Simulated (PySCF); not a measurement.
```csv
atom,x (Å),y (Å),z (Å)
Al,-0.5122,1.1774,0.5985
Cl,0.6965,2.3203,1.8756
Cl,-2.4813,1.7500,0.1552
C,-0.4952,-0.7912,1.1863
C,-0.9166,-1.5029,2.0926
Al,0.5291,-1.1463,-0.5605
Cl,2.4935,-1.7345,-0.1175
Cl,-0.6785,-2.2875,-1.8401
C,0.5116,0.8276,-1.1449
C,0.9380,1.4459,-2.1151
H,-1.2829,-2.1349,2.8871
H,1.3136,1.9933,-2.9661
```

Geometry: PBE0-D3(BJ)/def2-SVP.

Method: PySCF 2.14.0, wB97X-D/def2-SVPD, SCF density, gas phase.

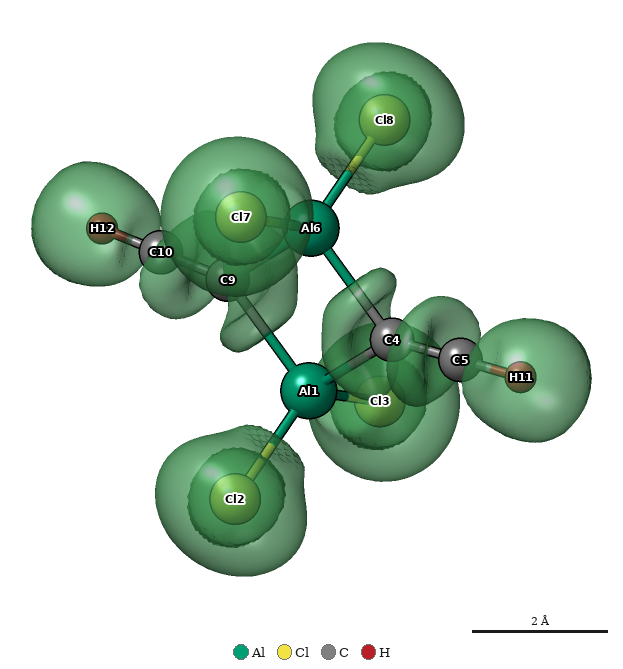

C$_{4}$H$_{2}$Al$_{2}$Cl$_{4}$. Isosurface of the electron localisation function at 0.8 (green), seen at a tilt. Only the valence region is drawn (cores and ρ < 0.01 e/Å³ removed).

> Where are the electrons localised?

The ELF exceeds this value in two regions between bonded C–C atoms (shared pairs), two regions around hydrogen nuclei, two regions on C in which the atom's valence shell and bonds are merged and four regions on Cl in which the atom's valence shell and bonds are merged.

Values along some short contacts:
C–C (1.23 Å): the ELF peaks at about 0.85 between the atoms: a short, multiple covalent bond. C–Al (2.05 Å): the ELF peaks at about 0.95 between the atoms: a shared but strongly polarised pair.

The TDDFT wB97X-D/def2-SVPD run behind this (12 atoms in its input) took 11 min on one thread of Arm Neoverse V1, with a peak memory of 1.6 GiB. The host was shared, so the time is rough.
